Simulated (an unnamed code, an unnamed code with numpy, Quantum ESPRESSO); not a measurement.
# Quantum ESPRESSO and the unnamed code on the carriers of TiO2 (invented, CdI2 type), part 4 of 4

Aim: do two plane-wave programs agree on the gap, masses and deformation potentials of TiO2 (invented, CdI2 type)?

Quantum ESPRESSO 7.5 and the unnamed code; DFT PBE, scalar-relativistic, plane waves, GBRV ultrasoft pseudopotentials (the session's first sound run).

So far, electron density-of-states mass at 300 K (m_e): step 5 (transport from the interpolated bands, Quantum ESPRESSO) 6.7. Also gap (eV): step 4 (effective masses, Quantum ESPRESSO) 2.64.

**8. Modes, infrared intensities and the static constant, Quantum ESPRESSO**

The dynamical matrix is diagonalised with the sum rule, and the modes' dipoles give the ionic part of the static constant.

The input, dynmat.in:

```
&INPUT
  fildyn = 'g.dyn'
  asr    = 'simple'
  fileig = 'dynmat.eig'
  lperm  = .true.
/
```

On the command line:

```bash
> dynmat.x -in dynmat.in > dynmat.out
```

Numbers of over 12 decimals in the logs are rounded to 6 here.

The program printed:

```text
[banner, memory and clock lines left out]
Program DYNMAT v.7.5

     Reading Dynamical Matrix from file g.dyn
     ...Force constants read
     ...epsilon and Z* read
     A direction for q was not specified:TO-LO splitting will be absent

     Polarizability (A^3 units)
     multiply by 0.437066 for Clausius-Mossotti correction
        17.575975    0.000000    0.000000
         0.000000   17.575975    0.000000
         0.000000   -0.000000    4.125095

     IR activities are in (D/A)^2/amu units

# mode   [cm-1]    [THz]      IR
    1     -0.00   -0.0000    0.0000
    2      0.00    0.0000    0.0000
    3      0.00    0.0000    0.0000
    4    114.76    3.4405   59.6701
    5    114.76    3.4405   59.6701
    6    480.16   14.3949    0.0000
    7    480.16   14.3949    0.0000
    8    563.46   16.8922    2.8642
    9    577.04   17.2992    0.0000

Electronic dielectric permittivity tensor (relative, adimensional)
         6.187214    0.000000    0.000000
         0.000000    6.187214    0.000000
         0.000000   -0.000000    2.217443

 ... with zone-center polar mode contributions
       233.126151   -0.000000    0.000000
        -0.000000  233.126151    0.000000
         0.000000    0.000000    2.669328

0    -0.427348   0.000000   )
 ( -0.000000   0.000000     0.000000   0.000000     0.639286   0.000000   )
 (  0.000000   0.000000    -0.000000   0.000000     0.639286   0.000000   )
     freq (    9) =      17.299215 [THz] =     577.039690 [cm-1]
 (  0.000000   0.000000     0.000000   0.000000     0.000000   0.000000   )
 (  0.000000   0.000000    -0.000000   0.000000    -0.707107   0.000000   )
 ( -0.000000   0.000000     0.000000   0.000000     0.707107   0.000000   )
 **************************************************************************
```

Unit eigenvectors of the mass-weighted matrix after the sum rule; no LO-TO term. The modes at Γ (shares of kinetic energy by element, %):

| mode | frequency (cm⁻¹) | symmetry | Ti % | O % |
| --- | --- | --- | --- | --- |
| 1 | 0.0 | E_u L_3' I | 60 | 40 |
| 2 | 0.0 | E_u L_3' I | 60 | 40 |
| 3 | 0.0 | A_2u L_2' I | 60 | 40 |
| 4 | 114.8 | E_u L_3' I | 40 | 60 |
| 5 | 114.8 | E_u L_3' I | 40 | 60 |
| 6 | 480.2 | E_g L_3 R | 0 | 100 |
| 7 | 480.2 | E_g L_3 R | 0 | 100 |
| 8 | 563.5 | A_2u L_2' I | 40 | 60 |
| 9 | 577.0 | A_1g L_1 R | 0 | 100 |

Each mode apart, no LO-TO term. Infrared lines, with heights relative to the strongest:

| position (cm⁻¹) | lines merged | label | IR intensity, relative |
| --- | --- | --- | --- |
| 115 | 2 | E_u L_3' I | 100 |
| 480 | 2 | E_g L_3 R | 0.0 |
| 563 | 1 | A_2u L_2' I | 2.4 |
| 577 | 1 | A_1g L_1 R | 0.0 |

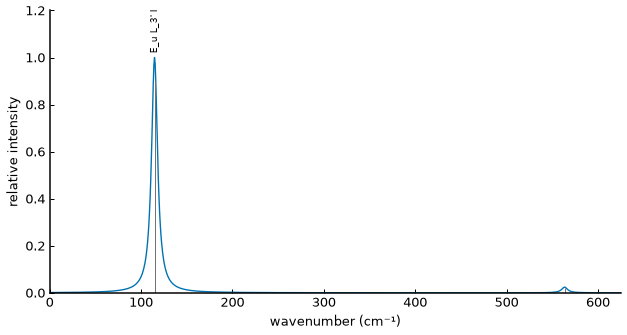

The infrared spectrum, broadened with Lorentzians of width 8 cm⁻¹; bars mark the lines.

ε₀ (ions relaxed, fixed cell):

```
233.1   0.0   0.0
  0.0 233.1   0.0
  0.0   0.0   2.7
```

**9. Bands over the whole zone, the unnamed code**

This step: DFT PBE, scalar-relativistic, plane waves, PAW (unnamed code).

The input, input.yaml:

```yaml
crystal:
  lattice:
    - [2.9907468262, 0.0, 0.0]
    - [-1.4953734131, 2.5900627278, 0.0]
    - [0.0, 0.0, 5.496740465]
  atoms:
    - { symbol: Ti, position: [0.0, 0.0, 0.0] }
    - { symbol: O, position: [0.3333333333, 0.6666666667, 0.1754356599] }
    - { symbol: O, position: [0.6666666667, 0.3333333333, 0.8245643401] }
kpoints:
  mp_grid: { grid: [9, 9, 4] }
  band_path:
    path:
      - [[0.0, 0.0, 0.0], [0.5, 0.0, 0.0], [0.33333333, 0.33333333, 0.0], [0.0, 0.0, 0.0], [0.0, 0.0, 0.5], [0.5, 0.0, 0.5], [0.33333333, 0.33333333, 0.5], [0.0, 0.0, 0.5]]
      - [[0.5, 0.0, 0.5], [0.5, 0.0, 0.0]]
      - [[0.33333333, 0.33333333, 0.5], [0.33333333, 0.33333333, 0.0]]
    npoints: 8
hamiltonian:
  xc: pbe
scf:
  occupations: { method: gaussian, width: 0.01 }
  n_extra_bands: 9
output:
  eigenvalues: true
  boltztrap: { nscf_kmesh: [18, 18, 8] }
checkpoint:
  read: start.run
  write: ck
  compress: false
  write_wavefunctions: false
  write_every: 100000
```

On the command line:

```bash
> dft run input.yaml --threads 4 --pin off --max-ram 9216MiB --backend cpu --events-out ev --progress --plain --runs-dir out
```

The program printed:

```text
Warning: checkpoint.read: basis.xc_grid differs: saved 2, current 1 (points along each axis for each point of the dense box; where the key is left out runs that use forces, runs that use the stress, dielectric runs by a finite field, finite-displacement phonons, runs of phonons.displacement_patterns under a GGA or a meta-GGA, phonons by method: dfpt, dielectric runs by the response, runs on support functions, runs on [...]
[...]
--- Band table (eV; the first three rows and the last of 43) ---
  k-point 0: bands = [... 8 lower, 0.3778, 3.5844, 3.8182, 3.8182, 6.7057, 6.7057, 8.3912, 10.8815, ... 5 higher]
  k-point 1: bands = [... 8 lower, 0.3789, 3.3618, 3.8157, 3.8157, 6.7048, 6.7048, 8.4119, 10.8864, ... 5 higher]
  k-point 2: bands = [... 8 lower, 0.4881, 3.1318, 3.8128, 3.8128, 6.7038, 6.7038, 8.4284, 10.8911, ... 5 higher]
  k-point 42: bands = [... 8 lower, 1.2485, 2.5904, 2.5904, 2.8990, 6.9290, 7.9729, 7.9729, 10.3059, ... 5 higher]
[key lines of the parts left out:]
SCF converged after 2 iterations
Free energy (F): -3638.322198 eV
Fermi energy:    5.363454 eV
```

The job ended after 2.1 s (4 threads; peak memory 0.35 GiB).

A gap read on the k-mesh alone can miss the band edges.

This step gave:

```yaml
free_energy: -3638.3222 eV
energy_per_atom: -1212.7741 eV
direct_gap_on_the_ground_state_mesh: 2.888 eV
```

The electronic bands at the labelled points (eV, zero at the Fermi level of the run; v1 is the highest filled band, c1 the lowest empty one):

| point | v4 | v3 | v2 | v1 | c1 | c2 | c3 | c4 |
| --- | --- | --- | --- | --- | --- | --- | --- | --- |
| Γ | -4.99 | -1.78 | -1.54 | -1.54 | 1.34 | 1.34 | 3.03 | 5.52 |
| M | -3.87 | -3.07 | -2.58 | -2.09 | 1.60 | 2.37 | 2.44 | 4.96 |
| K | -4.16 | -2.82 | -2.82 | -2.41 | 1.53 | 2.62 | 2.62 | 4.88 |
| Γ | -4.99 | -1.78 | -1.54 | -1.54 | 1.34 | 1.34 | 3.03 | 5.52 |
| A | -4.88 | -2.23 | -1.55 | -1.55 | 1.34 | 1.34 | 3.06 | 5.53 |
| L | -3.95 | -3.02 | -2.57 | -1.93 | 1.58 | 2.37 | 2.44 | 4.94 |
| H | -4.12 | -2.77 | -2.77 | -2.46 | 1.57 | 2.61 | 2.61 | 4.94 |
| A | -4.88 | -2.23 | -1.55 | -1.55 | 1.34 | 1.34 | 3.06 | 5.53 |
| jump to L | -3.95 | -3.02 | -2.57 | -1.93 | 1.58 | 2.37 | 2.44 | 4.94 |
| M | -3.87 | -3.07 | -2.58 | -2.09 | 1.60 | 2.37 | 2.44 | 4.96 |
| jump to H | -4.12 | -2.77 | -2.77 | -2.46 | 1.57 | 2.61 | 2.61 | 4.94 |
| K | -4.16 | -2.82 | -2.82 | -2.41 | 1.53 | 2.62 | 2.62 | 4.88 |

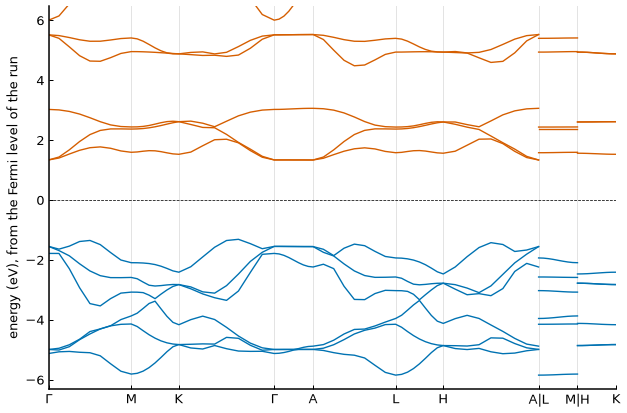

Electronic bands along the path; lines of filled and empty bands in two colours.

**10. Effective masses, the unnamed code**

input.yaml, the sections that differ from step 9:

```yaml
kpoints:
  mp_grid: { grid: [9, 9, 4] }
output:
  eigenvalues: true
  eigenstates:
    kpoints:
      - [0.0, 0.0, -0.5]
      - [0.003807937, -0.001903969, -0.5]
      - [0.0, 0.00329777, -0.5]
      - [0.0, 0.0, -0.493001333]
      - [0.002692618, 0.000985567, -0.5]
      - [0.002692618, -0.003678185, -0.5]
      - [0.002692618, -0.001346309, -0.495051195]
      - [0.002692618, -0.001346309, -0.504948805]
      [... 257 more points cut here ...]
# crystal, hamiltonian, scf, checkpoint: as in step 9
```

The program printed:

```text
[...]
Crystal: 3 atoms, lattice volume = 42.579 Å³
Basis set: ecut = 420 eV, 823 PW (Γ)
Bands: 21, of which v1, the nominal top of the filled ones, is band 12 counted from 1 (11 counted from 0)
Symmetry: 12 space group operations
[...]
k-points: 43 of 324
[...]
--- Band table (eV; the first three rows and the last of 43) ---
  k-point 0: bands = [... 8 lower, 0.3778, 3.5844, 3.8182, 3.8182, 6.7057, 6.7057, 8.3912, 10.8815, ... 5 higher]
  k-point 1: bands = [... 8 lower, 0.3789, 3.3618, 3.8157, 3.8157, 6.7048, 6.7048, 8.4119, 10.8864, ... 5 higher]
  k-point 2: bands = [... 8 lower, 0.4881, 3.1318, 3.8128, 3.8128, 6.7038, 6.7038, 8.4284, 10.8911, ... 5 higher]
  k-point 42: bands = [... 8 lower, 1.2485, 2.5904, 2.5904, 2.8990, 6.9290, 7.9729, 7.9729, 10.3059, ... 5 higher]
[key lines of the parts left out:]
SCF converged after 2 iterations
Free energy (F): -3638.322198 eV
Fermi energy:    5.363454 eV
```

Elapsed: 2 s, on 4 threads; peak memory 0.35 GiB; 7.6 s of CPU time.

Principal masses from central differences at 0.008 and 0.03 1/Å; none where several bands meet, where no mass tensor could be fitted or where the gap at the point is too small for a parabola. Band extrema:

| band | point | k1 | k2 | k3 | valleys in the zone | degeneracy | E - E_VBM (eV) | direct gap there (eV) | m1 (m_e) | m2 (m_e) | m3 (m_e) | DOS mass of one valley (m_e) | conductivity mass (m_e) | non-parabolicity (1/eV) |
| --- | --- | --- | --- | --- | --- | --- | --- | --- | --- | --- | --- | --- | --- | --- |
| conduction | A | 0 | 0 | -0.5 | 1 | 2 | 2.639 | 2.891 | - | - | - | - | - | - |
| conduction | K | 0.3333 | 0.3333 | 0 | 2 | 1 | 2.828 | 3.935 | 1.78 | 1.78 | 14 | 3.54 | 2.51 | - |
| conduction | L | 0 | -0.5 | -0.5 | 3 | 1 | 2.881 | 3.513 | 1.83 | 2.26 | 47.7 | 5.82 | 2.97 | - |
| valence | Γ-K 0.41 | 0.1381 | 0.138 | 0 | 6 | 1 | 0 | 3.261 | 1.1 | 3.24 | 4.62 | 2.54 | 2.09 | - |
| valence | Γ | 0 | 0 | 0 | 1 | 2 | -0.2471 | 2.888 | - | - | - | - | - | - |

Cartesian directions of the cell. Directional masses, by row:

| band | point | branch from the edge | offset from the edge (eV) | m along 100 (m_e) | m along 010 (m_e) | m along 001 (m_e) | m along 110 (m_e) | m along 101 (m_e) | m along 011 (m_e) | m along 111 (m_e) |
| --- | --- | --- | --- | --- | --- | --- | --- | --- | --- | --- |
| conduction | A | 1 | 0 | 1.36 | 1.36 | - | 1.36 | 2.7 | 2.72 | 2.02 |
| conduction | A | 2 | 0 | 0.855 | 0.853 | - | 0.854 | 1.7 | 1.69 | 1.28 |
| conduction | K | 1 | 0 | 1.78 | 1.78 | 14.1 | 1.78 | 3.15 | 3.15 | 2.51 |
| conduction | L | 1 | 0 | 2.25 | 1.83 | 48.7 | 2.02 | 4.35 | 3.67 | 3.04 |
| valence | Γ-K 0.41 | 1 | 0 | 2.34 | 1.33 | 4.03 | 1.15 | 2.59 | 2.06 | 1.48 |
| valence | Γ | 1 | 0 | 0.924 | 0.921 | - | 0.923 | 1.83 | 1.86 | 1.36 |
| valence | Γ | 2 | 0 | 0.408 | 0.408 | - | 0.408 | 0.814 | 0.807 | 0.615 |

The refined gap is 2.639 eV, 42 meV under the value on the ground-state mesh, which misses an extremum.

**11. Transport from the interpolated bands, the unnamed code**

This step: DFT PBE, scalar-relativistic, plane waves, PAW (unnamed code with numpy post-processing).

Numbers from this step:

| Property | Result |
| --- | --- |
| electron density-of-states mass at 300 K | 6.68 m_e, all valleys; rough where light |

Mean of the diagonal. Seebeck coefficient against n-type doping:

| n-type doping (cm^-3) | 300 K (μV/K) | 600 K (μV/K) | 900 K (μV/K) |
| --- | --- | --- | --- |
| 1.0e17 | -907 | -1016 | -1066 |
| 1.0e18 | -709 | -818 | -868 |
| 3.0e18 | -614 | -723 | -773 |
| 1.0e19 | -511 | -620 | -669 |
| 3.0e19 | -417 | -525 | -574 |
| 1.0e20 | -315 | -422 | -471 |
| 3.0e20 | -226 | -329 | -377 |
| 1.0e21 | -140 | -230 | -277 |

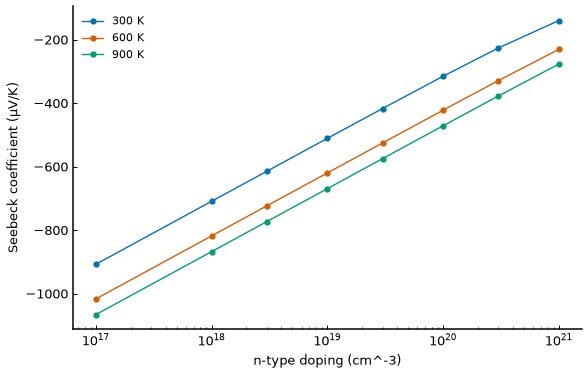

Seebeck coefficient against n-type doping.

Mean of the diagonal. Table of Seebeck coefficient by p-type doping:

| p-type doping (cm^-3) | 300 K (μV/K) | 600 K (μV/K) | 900 K (μV/K) |
| --- | --- | --- | --- |
| 1.0e17 | 979 | 1047 | 1076 |
| 1.0e18 | 781 | 848 | 877 |
| 3.0e18 | 686 | 754 | 783 |
| 1.0e19 | 582 | 650 | 679 |
| 3.0e19 | 488 | 555 | 584 |
| 1.0e20 | 385 | 451 | 480 |
| 3.0e20 | 292 | 357 | 386 |
| 1.0e21 | 194 | 254 | 282 |

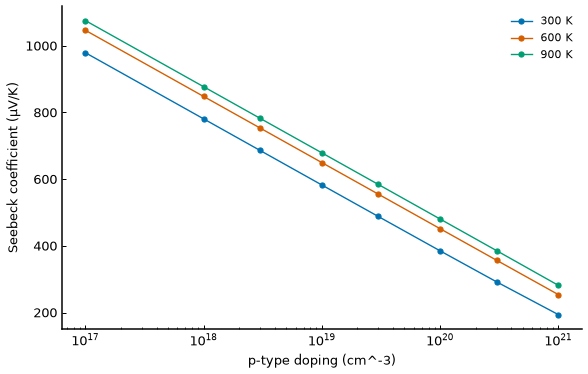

Seebeck coefficient against p-type doping.

Settings: bands on 18×18×8 points, 1506 star functions (5 a point), sums on 96×96×48; no shift of the gap.

**12. Deformation potentials, the unnamed code**

This step gave:

* modulus for uniform scaling (Voigt): 82 GPa
* conduction volume potential: 0.515 eV, from the deepest semicore band
* valence volume potential: 2.935 eV, from the deepest semicore band
* longitudinal constants: 296.1, 296.1, 3.4 GPa, along x, y and z of the run's Cartesian frame, ions relaxed
* effective acoustic potentials: 1.54, 3.27 eV, electrons and holes, as the scattering model takes them: the volume part, with a shear part where a uniaxial potential or b and d were obtained; below cubic symmetry the r.m.s. over the strain directions that were run, each counted once
* bulk modulus: 3.4 GPa
* volume deformation potential of the gap: -2.42 eV, dE_gap/dlnV

Central differences at +-0.005; hydro per unit volume strain; mean over a degenerate set; potential at the nuclei: smooth potential under a Gaussian of 0.2 Å, mean over atoms; neither reference gives absolute potentials. Deformation, by row:

| strain | band | point | kx (Å⁻¹) | ky (Å⁻¹) | kz (Å⁻¹) | dE/d(strain), from the electrostatic potential at the nuclei (eV) | the same from the deepest semicore band (eV) | lowest branch less the mean (eV) | highest branch less the mean (eV) |
| --- | --- | --- | --- | --- | --- | --- | --- | --- | --- |
| hydro | conduction | A | 0 | 0 | -0.572 | -0.906 | 0.515 | 0 | 0 |
| hydro | conduction | K | -1.401 | 0 | 0 | -2.482 | -1.061 | - | - |
| hydro | conduction | L | -1.05 | 0.606 | -0.572 | 0.784 | 2.204 | - | - |
| hydro | valence | Γ-K 0.41 | -0.58 | 0 | 0 | 1.514 | 2.935 | - | - |
| xx | conduction | A | 0 | 0 | -0.572 | -1.361 | 0.762 | -2.045 | 2.045 |
| xx | conduction | K | -1.401 | 0 | 0 | -3.811 | -1.687 | - | - |
| xx | conduction | L | -1.05 | 0.606 | -0.572 | 1.455 | 3.579 | - | - |
| xx | conduction | L | 0 | -1.213 | -0.572 | 0.601 | 2.724 | - | - |
| xx | valence | Γ-K 0.41 | -0.58 | 0 | 0 | 2.352 | 4.476 | - | - |
| xx | valence | Γ-K 0.41 | -0.29 | -0.502 | 0 | 2.54 | 4.664 | - | - |
| zz | conduction | A | 0 | 0 | -0.572 | 0.016 | 0.02 | 0 | 0 |
| zz | conduction | K | -1.401 | 0 | 0 | 0.189 | 0.193 | - | - |
| zz | conduction | L | -1.05 | 0.606 | -0.572 | 0.016 | 0.019 | - | - |
| zz | valence | Γ-K 0.41 | -0.58 | 0 | 0 | -0.433 | -0.43 | - | - |

One per cent more volume, by uniform scaling, moves the gap of 2.64 eV by -24 meV.

**13. Zone-centre phonons and dielectric response, the unnamed code**

Phonons follow from the second derivative of the energy, found here by linear response.

This step: DFT PBE, scalar-relativistic, plane waves, PAW (unnamed code).

input.yaml, the sections that differ from step 10:

```yaml
scf:
  occupations: { method: fixed }
output:
  eigenvalues: true
phonons:
  method: dfpt
  dielectric: true
  rigid_motions: translations
# crystal, kpoints, hamiltonian: as in step 10
# checkpoint: removed
```

The program printed:

```text
[...]
Crystal: 3 atoms, lattice volume = 42.579 Å³
Basis set: ecut = 420 eV, 823 PW (Γ), exchange–correlation on 40×40×80 points (8 copies of the dense FFT grid, shifted against one another)
Bands: 16, of which v1, the nominal top of the filled ones, is band 12 counted from 1 (11 counted from 0)
Symmetry: 12 space group operations
k-points: 95 of 324 (irreducible under 2 space group operations, time reversal used)
[...]
optical modes at Γ + LO–TO along q̂ = [1.0000, 0.0000, 0.0000]:
      ω (cm⁻¹)  modes    IR ((D/Å)²/amu)
[...]
optical modes at Γ + LO–TO along q̂ = [0.0000, 1.0000, 0.0000]:
      ω (cm⁻¹)  modes    IR ((D/Å)²/amu)
[...]
optical modes at Γ + LO–TO along q̂ = [0.0000, 0.0000, 1.0000]:
      ω (cm⁻¹)  modes    IR ((D/Å)²/amu)
        110.02      2           119.1168
        479.95      2             0.0000
        576.78      1             0.0000
        616.68      1             2.8511
[key lines of the parts left out:]
SCF converged after 9 iterations
Free energy (F): -3638.322164 eV
Fermi energy:    4.023031 eV
```

Wall time 21 s (4 threads); peak memory 0.66 GiB.

Numbers from this step:

```
VBM k       : 0.1111, 0.1111, 0
CBM k       : 0, 0, -0.5
point group : -3m
```

ε∞:

```
6.18 0.00 0.00
0.00 6.18 0.00
0.00 0.00 2.22
```

ε₀ (ions relaxed, fixed cell):

```
252.6   0.0   0.0
  0.0 252.6   0.0
  0.0   0.0   2.7
```

Born charge (rows field, columns displacement) (e), principal values of the symmetric part by kind of site:

| atom | atoms with these values | low | middle | high | mean |
| --- | --- | --- | --- | --- | --- |
| Ti1 | 1 | 1.54 | 7.04 | 7.04 | 5.20 |
| O2 | 2 | -3.52 | -3.52 | -0.77 | -2.60 |

In full for Ti1:

```
7.04 0.00 0.00
0.00 7.04 0.00
0.00 0.00 1.54
```

The ions raise the dielectric constant from 4.86 to 169, as means over the axes. At Γ itself the modes leave out the LO-TO term; with it the longitudinal polar modes lie above their transverse partners.

**14. Outcome**

| Property | Result |
| --- | --- |
| gap | 2.64 (Quantum ESPRESSO), 2.64 (unnamed code) eV |
| Seebeck, n-type 1e19 cm⁻³, 300 K | -512 (Quantum ESPRESSO), -511 (unnamed code) µV/K |
| Seebeck, p-type 1e19 cm⁻³, 300 K | 582 (Quantum ESPRESSO), 583 (unnamed code) µV/K |
| volume deformation potential of the gap | -2.42 (Quantum ESPRESSO), -2.42 (unnamed code) eV |
| bulk modulus | 2.2 (Quantum ESPRESSO), 3.4 (unnamed code) GPa |
| ε∞ | 4.86 (Quantum ESPRESSO), 4.86 (unnamed code) |
| static dielectric constant | 156 (Quantum ESPRESSO), 169 (unnamed code) |

In words: The gaps differ by 0 meV. Among the quantities of the table that exceed 0.2 in their units, and the masses, the largest relative difference is in the bulk modulus (35 %), and the median over these 7 is 0.2 %. The programs use different potentials, which explains part of the differences. The dielectric responses stand on different k-meshes in the two programs, which bears on ε∞ and the Born charges. Potentials of a single edge depend on each program's reference level, so only differences of edges are ranked here. The runs shown took (CPU time) 95 s in the unnamed code, on shared hosts. The structure was relaxed in Quantum ESPRESSO beforehand. The strained runs behind the potentials are not shown. Semilocal functionals usually give gaps that are too small, and light masses that are too light along with them. The structure was built on a prototype and is not known to exist; its stability against other structures was not tested. Heavy hole masses rest on level differences of a few meV, which the changing plane-wave count disturbs at this cutoff; they can be off by a quarter.

[Launcher and loader lines and one remark on files are left out of these logs.]

[Logs are printed without paths, hosts, clocks, repeated set-up lines and the standing remarks that a program may print on its own settings, such as how far it seeks lower states.]

[Hosts, paths, dates, database ids (printed as entryN), source tags and the programs' standing remarks are cut or masked in the printed files.]
